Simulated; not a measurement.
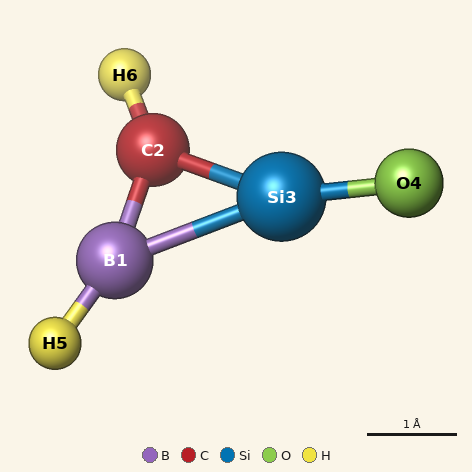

Orthographic view. Depth is shown by fading: the farther an atom, the more it takes the colour of the background. The species is neutral and a spin doublet. Computed geometry: PBE0-D4/def2-TZVP optimisation. No frequency run is at hand to confirm it as a minimum.

Give the geometry as a Z-matrix, atoms in numerical order, with these reference atoms: 2 to 1; 3 to 2, 1; 4 to 3, 2, 1; 5 to 1, 2, 3; 6 to 2, 1, 5.

```
B  
C    1   1.421
Si   2   1.761   1    78.9
O    3   1.517   2   153.7   1   180.0
H    1   1.182   2   161.6   3   180.0
H    2   1.084   1   143.3   5     0.0
```

The PBE0-D4/def2-TZVP run behind this (6 atoms in its input) took 70 s of wall time on 2 threads of Intel Xeon at 2.5 GHz. The host was shared, and the program was a development build.
